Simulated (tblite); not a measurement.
## Geometry relaxation of C4H5FO3Si (part 1 of 2)

- system: C4H5FO3Si
- method: GFN2-xTB geometry optimisation, gas phase (tblite 0.8.0)

It belongs to a series of runs on one base structure; here: O inserted into a C-C bond.

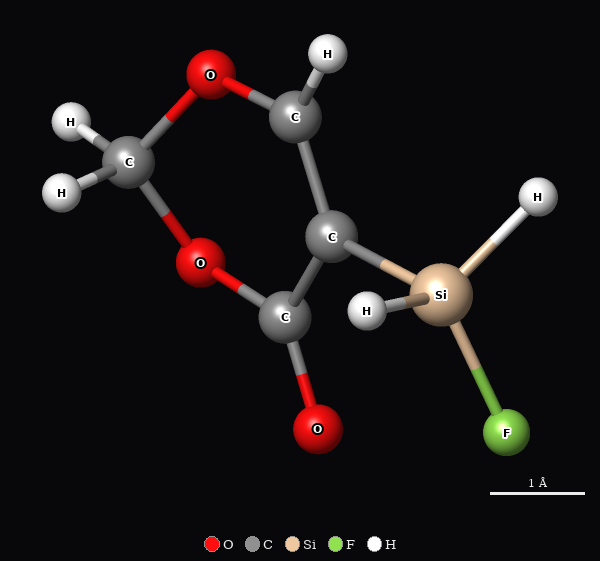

Figure 1. The starting structure (ball-and-stick view, seen at a tilt). Bond lengths as drawn: C–C 1.33 to 1.46 Å, C–H 1.08 to 1.13 Å, C–O 1.24 to 1.41 Å, C–Si 1.85 Å, F–Si 1.69 Å and H–Si 1.47 to 1.48 Å.

### Input
```
{"job": {"kind": "relax", "xc": "GFN2-xTB", "basis": "xTB"}, "charge": 0, "multiplicity": 1}
O     -0.381100     2.305200     0.204000
C      0.257600     1.266100    -0.040300
O      1.653600     1.231400    -0.180000
C      2.283000     0.029400     0.164300
O      1.630600    -1.010400    -0.529100
C      0.241600    -1.119900    -0.407700
C     -0.442900    -0.005400    -0.159100
Si    -2.277600    -0.134400     0.026000
F     -2.998200     1.388200    -0.089900
H      3.360200     0.083400    -0.055200
H      2.180600    -0.199700     1.261500
H     -0.239800    -2.086300    -0.503800
H     -2.743400    -1.019300    -1.058600
H     -2.524700    -0.728900     1.345800
```

The first line tells a small driver script what to run in tblite; the rest is the geometry in Å.

Run on 1 CPU thread, shared host.

Command:
```bash
OMP_NUM_THREADS=1 python <driver script> task.json out
```

### Output
```
step      E/eV     max force
  0    -810.95855    3.493
  1    -811.22999    3.687
  2    -811.39338    1.057
  3    -811.46795    0.763
  4    -811.54855    0.528
  5    -811.56911    0.479
  6    -811.59672    0.341
  7    -811.60687    0.265
  8    -811.61624    0.242
  9    -811.62175    0.210
 10    -811.62748    0.263
 11    -811.63325    0.239
 12    -811.63867    0.222
 13    -811.64242    0.156
 14    -811.64488    0.124
 15    -811.64671    0.105
 16    -811.64802    0.095
 17    -811.64884    0.064
 18    -811.64941    0.059
 19    -811.64997    0.065
 20    -811.65062    0.080
 21    -811.65118    0.052
 22    -811.65153    0.044
 23    -811.65175    0.040
 24    -811.65199    0.066
 25    -811.65231    0.071
 26    -811.65263    0.059
 27    -811.65291    0.061
 28    -811.65315    0.045
 29    -811.65339    0.051
 30    -811.65361    0.043
 31    -811.65378    0.031
 32    -811.65392    0.034
 33    -811.65407    0.034
 34    -811.65423    0.032
 35    -811.65439    0.030
 36    -811.65453    0.031
 37    -811.65465    0.029
 38    -811.65479    0.032
 39    -811.65494    0.038
 40    -811.65511    0.042
 41    -811.65531    0.039
 42    -811.65557    0.044
 43    -811.65586    0.047
 44    -811.65621    0.058
 45    -811.65666    0.072
 46    -811.65746    0.081
 47    -811.65924    0.125
 48    -811.66148    0.327
 49    -811.66501    0.212
 50    -811.67010    0.235
 51    -811.67150    0.444
 52    -811.67100    0.303
 53    -811.68015    0.128
 54    -811.68409    0.144
 55    -811.68633    0.228
 56    -811.68916    0.177
 57    -811.69492    0.114
 58    -811.69760    0.123
 59    -811.70137    0.143
 60    -811.70468    0.196
 61    -811.69664    0.461
 62    -811.70912    0.164
 63    -811.71116    0.140
 64    -811.71611    0.243
 65    -811.71834    0.128
 66    -811.72114    0.087
 67    -811.72360    0.108
 68    -811.72496    0.105
 69    -811.72651    0.103
 70    -811.72823    0.124
 71    -811.72941    0.170
 72    -811.73124    0.112
 73    -811.73312    0.092
 74    -811.73439    0.078
 75    -811.73548    0.082
 76    -811.73665    0.088
 77    -811.73780    0.102
 78    -811.73884    0.082
 79    -811.73957    0.119
 80    -811.74014    0.068
 81    -811.74068    0.071
 82    -811.74110    0.089
 83    -811.74187    0.098
 84    -811.74297    0.076
 85    -811.74476    0.109
 86    -811.74623    0.121
 87    -811.74761    0.090
 88    -811.74866    0.076
 89    -811.74922    0.060
 90    -811.74963    0.049
 91    -811.74992    0.034
 92    -811.75009    0.045
 93    -811.75006    0.066
 94    -811.75033    0.034
 95    -811.75047    0.031
 96    -811.75071    0.034
 97    -811.75083    0.020
 98    -811.75090    0.017
 99    -811.75093    0.015
100    -811.75097    0.013
101    -811.75099    0.013
102    -811.75101    0.012
103    -811.75104    0.013
104    -811.75107    0.016
105    -811.75111    0.018
106    -811.75115    0.022
107    -811.75119    0.016
108    -811.75122    0.020
109    -811.75126    0.015
110    -811.75130    0.018
111    -811.75134    0.021
112    -811.75137    0.024
113    -811.75140    0.024
114    -811.75144    0.024
115    -811.75150    0.023
116    -811.75159    0.023
117    -811.75171    0.033
118    -811.75194    0.051
119    -811.75239    0.089
120    -811.75304    0.121
121    -811.75145    0.303
122    -811.75283    0.296
123    -811.75466    0.185
124    -811.75851    0.091
125    -811.75987    0.228
126    -811.76222    0.091
127    -811.76555    0.085
128    -811.76616    0.523
129    -811.77093    0.121
130    -811.77336    0.192
131    -811.77319    0.513
132    -811.77873    0.169
133    -811.78163    0.144
134    -811.78557    0.502
135    -811.79113    0.147
136    -811.79533    0.138
137    -811.79479    0.457
138    -811.80136    0.132
139    -811.80359    0.169
140    -811.80491    0.352
141    -811.80898    0.149
142    -811.81101    0.090
143    -811.81456    0.292
144    -811.81814    0.123
145    -811.82180    0.098
146    -811.81633    0.413
147    -811.82619    0.154
148    -811.82804    0.126
149    -811.83048    0.166
150    -811.83297    0.089
151    -811.83659    0.148
152    -811.84258    0.166
153    -811.84594    0.082
154    -811.84658    0.132
155    -811.84701    0.140
156    -811.84778    0.100
157    -811.84840    0.065
158    -811.84926    0.067
159    -811.85041    0.083
160    -811.85186    0.141
161    -811.85395    0.157
162    -811.85585    0.129
163    -811.85745    0.097
164    -811.85845    0.097
165    -811.85905    0.076
166    -811.85935    0.051
167    -811.85949    0.033
168    -811.85955    0.016
169    -811.85957    0.011
170    -811.85958    0.007
```

### Trajectory as extended XYZ (Å, eV, eV/Å), 16 of the 171 frames kept, from step=0 to step=170
```
14
Properties=species:S:1:pos:R:3:forces:R:3 step=0 energy=-810.95855
O    -0.3811    2.3052    0.2040    2.4350  -2.3410  -0.8910
C     0.2576    1.2661   -0.0403   -1.0820   2.1280   0.8880
O     1.6536    1.2314   -0.1800   -0.7050   0.9050   0.5620
C     2.2830    0.0294    0.1643   -1.6260  -0.2740   0.2670
O     1.6306   -1.0104   -0.5291   -0.1670  -1.8410  -0.1520
C     0.2416   -1.1199   -0.4077    1.9690   1.0140   0.1050
C    -0.4429   -0.0054   -0.1591    0.0850   0.0360   0.0860
Si   -2.2776   -0.1344    0.0260   -1.5180   1.4830  -0.0050
F    -2.9982    1.3882   -0.0899    0.7550  -2.1330   0.1210
H     3.3602    0.0834   -0.0552   -0.5360  -0.0800  -0.4550
H     2.1806   -0.1997    1.2615   -0.0210   0.3730  -0.3420
H    -0.2398   -2.0863   -0.5038    0.6840   0.0570  -0.2470
H    -2.7434   -1.0193   -1.0586   -0.0920   0.3930   0.1890
H    -2.5247   -0.7289    1.3458   -0.1810   0.2800  -0.1260
14
Properties=species:S:1:pos:R:3:forces:R:3 step=11 energy=-811.63325
O    -0.2777    2.3466    0.1253    0.0400  -0.1530  -0.0920
C     0.2603    1.2824    0.0091   -0.1140  -0.0120   0.0340
O     1.6320    1.2353   -0.1286   -0.1040  -0.1590   0.0740
C     2.2292    0.0140    0.1769   -0.0190  -0.0660   0.0270
O     1.6577   -1.0977   -0.4694   -0.0190   0.0820   0.0290
C     0.3126   -1.0947   -0.4029    0.1110   0.0340  -0.0180
C    -0.4259   -0.0172   -0.0945    0.0350   0.0040   0.0160
Si   -2.2970   -0.1612    0.0464    0.1300   0.0780   0.0090
F    -3.0035    1.2608   -0.0884   -0.0600   0.0530  -0.0030
H     3.2685    0.0780   -0.1547    0.0200  -0.0120   0.1020
H     2.1615   -0.1715    1.2731    0.1310   0.1070  -0.1690
H    -0.1011   -2.0703   -0.6241   -0.0170   0.0840  -0.0660
H    -2.8059   -0.9470   -1.0650   -0.0380  -0.0320  -0.0180
H    -2.6114   -0.6579    1.3747   -0.0960  -0.0090   0.0750
14
Properties=species:S:1:pos:R:3:forces:R:3 step=23 energy=-811.65175
O    -0.2983    2.3209    0.0683   -0.0060   0.0190  -0.0090
C     0.2521    1.2593    0.0154   -0.0160   0.0130   0.0170
O     1.6230    1.2240   -0.0990   -0.0060   0.0010   0.0260
C     2.2434    0.0122    0.1877    0.0060  -0.0120  -0.0090
O     1.6707   -1.0965   -0.4582    0.0050   0.0020  -0.0390
C     0.3270   -1.0975   -0.4134   -0.0100  -0.0040   0.0100
C    -0.4243   -0.0389   -0.0719   -0.0200  -0.0050  -0.0110
Si   -2.2991   -0.1470    0.0627   -0.0300  -0.0270   0.0000
F    -3.0195    1.2694   -0.0868    0.0250   0.0020  -0.0080
H     3.2786    0.0904   -0.1541    0.0120   0.0000   0.0060
H     2.2168   -0.1689    1.2795    0.0070  -0.0030   0.0070
H    -0.0864   -2.0553   -0.6972    0.0150  -0.0110   0.0040
H    -2.8150   -0.9435   -1.0420    0.0020  -0.0040  -0.0030
H    -2.6698   -0.6291    1.3870    0.0160   0.0290   0.0090
14
Properties=species:S:1:pos:R:3:forces:R:3 step=34 energy=-811.65423
O    -0.3142    2.3148    0.0514    0.0120   0.0070   0.0160
C     0.2423    1.2551    0.0207   -0.0040   0.0210  -0.0150
O     1.6141    1.2278   -0.0570    0.0140  -0.0010   0.0140
C     2.2435    0.0109    0.1913    0.0050  -0.0130  -0.0020
O     1.6737   -1.0827   -0.4813    0.0120   0.0020   0.0000
C     0.3294   -1.0975   -0.4232    0.0060  -0.0100   0.0090
C    -0.4281   -0.0461   -0.0765   -0.0050  -0.0110   0.0120
Si   -2.3016   -0.1509    0.0643   -0.0270  -0.0120   0.0090
F    -2.9986    1.2746   -0.1055   -0.0160   0.0020  -0.0220
H     3.2761    0.1045   -0.1562    0.0040   0.0050   0.0060
H     2.2299   -0.2003    1.2789   -0.0140   0.0070  -0.0210
H    -0.0748   -2.0605   -0.7016   -0.0020  -0.0090  -0.0190
H    -2.8227   -0.9576   -1.0319    0.0040   0.0040   0.0320
H    -2.6695   -0.5925    1.4042    0.0110   0.0070  -0.0190
14
Properties=species:S:1:pos:R:3:forces:R:3 step=45 energy=-811.65666
O    -0.3160    2.3096    0.0687   -0.0150   0.0310   0.0460
C     0.2436    1.2517    0.0396   -0.0140  -0.0100  -0.0700
O     1.6153    1.2296   -0.0235   -0.0240   0.0020   0.0310
C     2.2439    0.0061    0.1932    0.0050   0.0070  -0.0050
O     1.6783   -1.0633   -0.5174    0.0010  -0.0180   0.0240
C     0.3331   -1.0909   -0.4465    0.0060  -0.0120   0.0090
C    -0.4281   -0.0499   -0.0760    0.0140   0.0000  -0.0020
Si   -2.3052   -0.1434    0.0720    0.0330  -0.0070  -0.0030
F    -3.0100    1.2665   -0.1858    0.0230  -0.0330   0.0160
H     3.2781    0.1148   -0.1427    0.0230  -0.0150  -0.0030
H     2.2218   -0.2390    1.2733   -0.0140   0.0150  -0.0120
H    -0.0580   -2.0567   -0.7344   -0.0480   0.0190  -0.0330
H    -2.8401   -1.0029   -0.9738    0.0220  -0.0220  -0.0030
H    -2.6573   -0.5328    1.4311   -0.0110   0.0430   0.0050
14
Properties=species:S:1:pos:R:3:forces:R:3 step=57 energy=-811.69492
O    -0.3280    2.2784    0.3186   -0.0540   0.0000   0.0530
C     0.2433    1.2392    0.1491    0.0100  -0.0450  -0.0820
O     1.6164    1.2290    0.0941   -0.0370  -0.0950  -0.0250
C     2.2225   -0.0210    0.2054   -0.0040  -0.0450  -0.0010
O     1.6857   -1.0095   -0.6405   -0.0150   0.0900  -0.0480
C     0.3387   -1.0341   -0.6239   -0.0370   0.0550   0.0740
C    -0.4208   -0.0372   -0.1426    0.0050  -0.0400   0.1070
Si   -2.2832   -0.1393    0.1092   -0.0400   0.0670  -0.0200
F    -3.0313    1.0759   -0.6189    0.0410  -0.0870   0.0030
H     3.2765    0.1041   -0.0561   -0.0210  -0.0080  -0.0350
H     2.1338   -0.3767    1.2499    0.0100  -0.0150   0.0160
H    -0.0687   -1.9447   -1.0450    0.0800   0.0320   0.0150
H    -2.7852   -1.3421   -0.5495    0.0450   0.0760   0.0360
H    -2.6004   -0.0225    1.5279    0.0170   0.0150  -0.0930
14
Properties=species:S:1:pos:R:3:forces:R:3 step=68 energy=-811.72496
O    -0.3931    2.1964    0.4872    0.0740  -0.0350   0.0590
C     0.2254    1.1904    0.2685    0.0040  -0.0290  -0.0590
O     1.5926    1.2135    0.2104   -0.0090   0.0080   0.0350
C     2.2076   -0.0393    0.1942    0.0220  -0.0050  -0.0170
O     1.6902   -0.9218   -0.7639   -0.0420   0.0070  -0.0740
C     0.3438   -0.9922   -0.7100   -0.0270   0.0150  -0.0130
C    -0.4129   -0.0761   -0.0898   -0.0100   0.0070  -0.0190
Si   -2.2762   -0.1073    0.1424    0.0440   0.0130  -0.0950
F    -2.9838    0.8407   -0.9424    0.0290  -0.0530   0.0660
H     3.2624    0.1198   -0.0368    0.0290   0.0160  -0.0170
H     2.0995   -0.5171    1.1859    0.0280   0.0390   0.0750
H    -0.0480   -1.8511   -1.2375    0.0260  -0.0040   0.0430
H    -2.7234   -1.4507   -0.1954   -0.0660  -0.0030   0.0210
H    -2.5850    0.3942    1.4651   -0.1010   0.0230  -0.0050
14
Properties=species:S:1:pos:R:3:forces:R:3 step=79 energy=-811.73957
O    -0.3838    2.1451    0.6461   -0.0520   0.1030   0.0290
C     0.2297    1.1608    0.3394    0.0490  -0.0470   0.0060
O     1.5933    1.1995    0.2640    0.0360   0.0390   0.0160
C     2.2210   -0.0427    0.1704    0.0000  -0.0050  -0.0020
O     1.6926   -0.8732   -0.8272   -0.0390  -0.0260   0.0150
C     0.3471   -0.9672   -0.7461   -0.0660  -0.0130   0.0050
C    -0.4115   -0.0846   -0.0791    0.0140  -0.0710  -0.0160
Si   -2.2801   -0.1017    0.1467   -0.0030   0.0340  -0.0180
F    -2.9403    0.6844   -1.0878    0.0000  -0.0260  -0.0260
H     3.2717    0.1427   -0.0634   -0.0050  -0.0150  -0.0300
H     2.1281   -0.5689    1.1406    0.0550   0.0090   0.0190
H    -0.0366   -1.8235   -1.2858    0.0050   0.0590   0.0150
H    -2.7462   -1.4745    0.0156   -0.0060  -0.0200  -0.0150
H    -2.6856    0.6033    1.3445    0.0120  -0.0210   0.0020
```

Time and hardware: the GFN2-xTB geometry optimisation behind this (14 atoms in its input) took 1.9 s of wall time on one thread of Arm Neoverse N1, with a peak memory of 0.18 GiB. The machine was shared, so the time is rough.
